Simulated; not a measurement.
# A vibronic line shape, S = 17.4

A model of a colour centre with displaced harmonic modes; the modes are chosen for illustration and stand for no material. The left panel shows six vibrations and how strongly an electronic transition excites each, the right one the spectrum that follows at 150 K. The transition without any vibration lies at 5.478 eV (dashed).

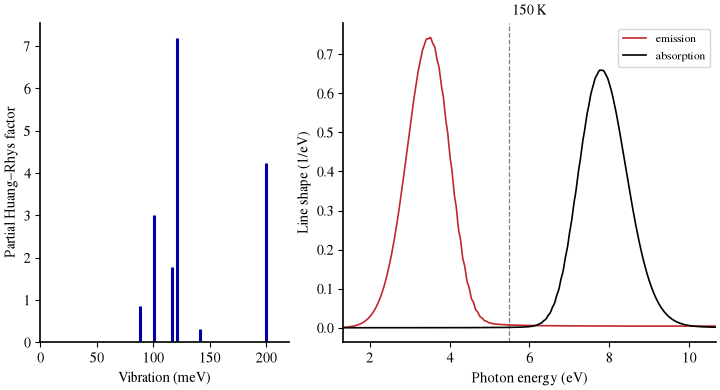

The Huang–Rhys factors add up to 17.43, the mean number of quanta that the transition leaves behind at low temperature. The mode at 121.0 meV carries the largest part of the relaxation energy, which is 2.35 eV in all. At absolute zero the zero-phonon line has a share exp(−17.43) = 2.7 × 10⁻⁸ of the line shape, before the factor of the photon energy that emission and absorption add, so the spectrum is all sideband. Emission peaks at 3.513 eV and absorption at 7.776 eV, on either side of the zero-phonon line.

Unless a measurement is named, the values are calculated.

The run (sum-sidebands (post-processing)) took 4.7 s on 1 thread of Arm Neoverse N1, shared host.
